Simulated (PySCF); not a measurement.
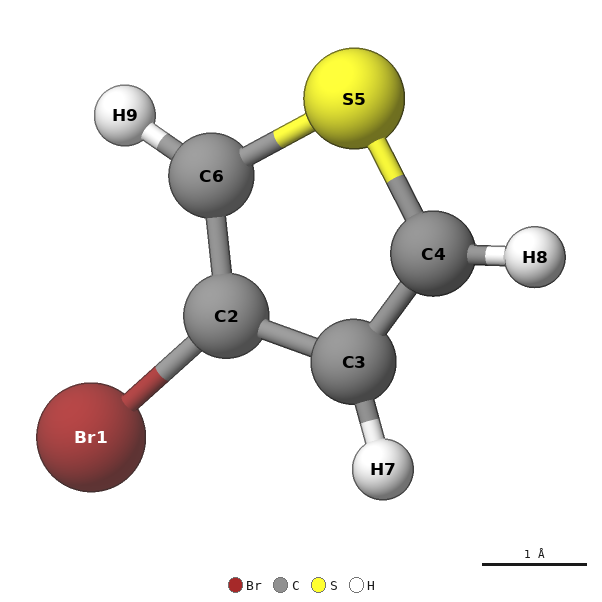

Atoms carry their numbers in the input. Computed geometry: PBE0-D3(BJ)/def2-TZVP optimisation. No frequency run is at hand to confirm it as a minimum.

Which atoms are bonded, and how long are the bonds?

```tsv
bond	length (Å)	order
Br1–C2	1.876	single
C2–C3	1.417	aromatic
C2–C6	1.362	aromatic
C3–C4	1.362	aromatic
C3–H7	1.081	single
C4–S5	1.705	aromatic
C4–H8	1.079	single
S5–C6	1.705	aromatic
C6–H9	1.078	single
```

Timing: the PBE0-D3(BJ)/def2-TZVP geometry optimisation behind this (9 atoms in its input) needed 3.1 min of wall time on one thread of Arm Neoverse V1, with a peak memory of 1.1 GiB. The host was shared with other jobs.
